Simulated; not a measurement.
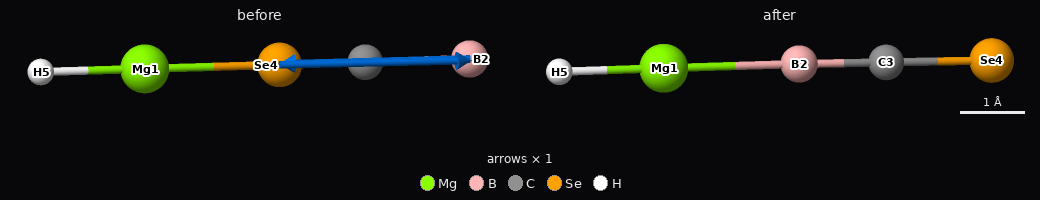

The structure of CHBMgSe before (left) and after (right) a relaxation, at one scale. The blue arrows give the displacements, at their true length.

Style: ball-and-stick. Shown at a tilt.



Theory: RKS PBE-D4/def2-SVP.

The input:
```yaml
crystal:
  periodic: [false, false, false]
  atoms:
    - {symbol: Mg, position_ang: [0.829300, 0.644207, -1.564320]}
    - {symbol: B, position_ang: [-1.507871, -1.172554, 2.845012]}
    - {symbol: C, position_ang: [-0.757730, -0.587812, 1.428676]}
    - {symbol: Se, position_ang: [-0.141657, -0.108389, 0.265419]}
    - {symbol: H, position_ang: [1.577958, 1.224548, -2.974798]}
basis:
  gaussian: {orbitals: def2-SVP}
hamiltonian: {xc: pbe, dispersion: d4}
relax: {f_tol: 0.03, max_steps: 250}
```

Command:
```bash
dft run in.yaml --threads 2 --pin off --events-out ev --progress --plain --max-ram 4352MiB
```

**Summarise the run.**

Over 34 accepted moves (35 points after the start) the energy falls by 715.5 kJ/mol. The largest force component goes from 26 to 0.028 eV/Å. The line search rejected the trial step at point 21 of the run, counted from 0. The largest moves after the best rigid fit, 3.14 Å, are those of B2 and Se4. Largest moves by element: Se 3.14 Å, B 3.11 Å, H 0.02 Å, Mg 0.02 Å, C 0.01 Å. Some distances before and after: Mg1–Se4 2.204 → 5.360 Å, Mg1–B2 5.311 → 2.213 Å, C3–Se4 1.401 → 1.726 Å, B2–C3 1.706 → 1.421 Å. New bonds form, among them: Mg1–B2 (5.31 → 2.21 Å). Bonds break, among them: Mg1–Se4 (2.20 → 5.36 Å).

Cost: the run behind this (5 atoms in its input) took 3.4 min of wall time on 2 threads of Arm Neoverse V2. The host was shared with other jobs. The program was a development build.
